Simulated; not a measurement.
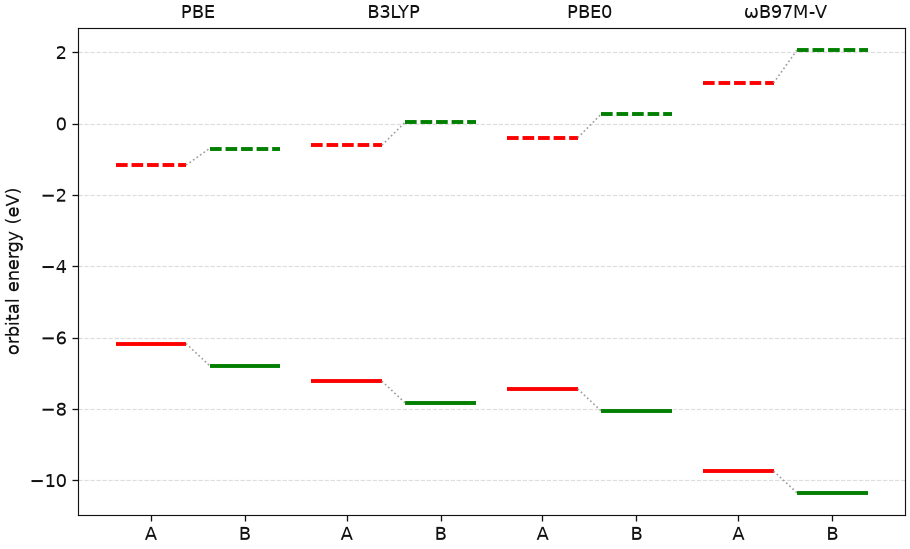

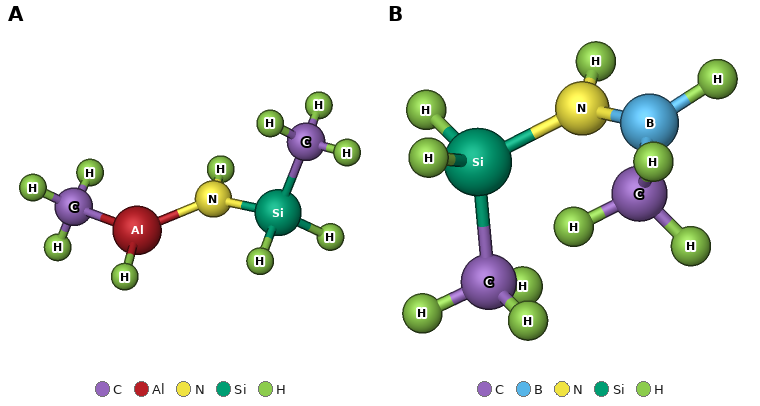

One change: A, C₂H₁₀AlNSi (SMILES [CH3][AlH][NH][SiH2]C), becomes B, C₂H₁₀BNSi (SMILES CBN[SiH2]C). CH₄Al (bound through Al) on N is replaced by CH₄B (bound through B). HOMO (solid) and LUMO (dashed) computed in def2-TZVPP at PBE0-D4/def2-TZVP geometries, both minima by their frequencies, gas phase. Empty levels above zero depend strongly on the basis.

What does the change do to HOMO and LUMO?

PBE: the HOMO falls by 0.62 eV, the LUMO rises by 0.46 eV, and the separation goes from 5.00 to 6.09 eV. B3LYP: the HOMO falls by 0.62 eV, the LUMO rises by 0.65 eV, and the separation goes from 6.61 to 7.88 eV. PBE0: the HOMO falls by 0.62 eV, the LUMO rises by 0.66 eV, and the separation goes from 7.04 to 8.33 eV. ωB97M-V: the HOMO falls by 0.61 eV, the LUMO rises by 0.93 eV, and the separation goes from 10.88 to 12.42 eV.

Do the functionals agree on the effect?

They agree on the direction for both levels; the HOMO shift lies between −0.62 and −0.61 eV and the LUMO shift between 0.46 and 0.93 eV, while the separations themselves differ by up to 6.3 eV between functionals.

Known limits of this run: one conformer of each flexible molecule.
